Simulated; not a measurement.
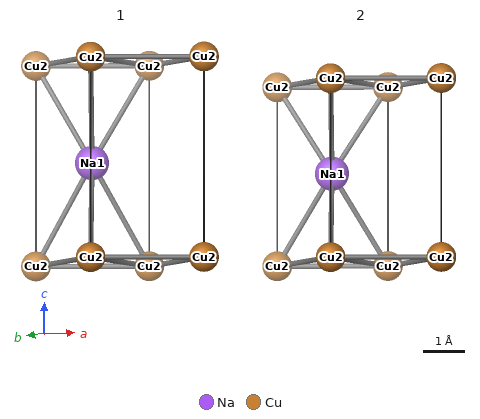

Two geometries of a crystal of NaCu (a generated structure, set up in P-6m2) (coarse preliminary run), drawn at one scale. One is the start of a relaxation, the other its converged end. A ball-and-stick model of the cell of the calculation, seen from a free direction.

Method: DFT PBE, scalar-relativistic, plane waves, PAW. Settings: plane-wave cutoff 420 eV; k-point mesh 9 × 9 × 4; occupations gaussian; smearing width 0.1 eV; no spin polarisation; cell and atoms relaxed; force threshold 0.05 eV/Å; at most 80 steps.

**Which one is relaxed?**

Structure 1 is the relaxed one. The atoms keep their places relative to the cell (all moves are under 0.005 Å). The volume changes by +17.5 %, with a = b 2.765 → 2.832 Å (+2.4 %), c 4.488 → 5.028 Å (+12.0 %). Near-neighbour distances that change, for instance: Na1–Cu2 2.754 → 2.999 Å, Cu2–Cu2 2.765 → 2.832 Å, Na1–Na1 2.765 → 2.832 Å. The space group stays P-6m2 (No. 187). Over 4 accepted moves (6 points after the start) the energy falls by 96.7 meV per atom. All forces vanish by symmetry, so only the cell relaxes. The pressure goes from 9.53 to 0.06 GPa. At 2 points the geometry stayed and the basis and grid were re-selected for the new cell (energy shift of 2.3 meV per atom at most each time). The run took of the order of 8 core-seconds on a shared host.
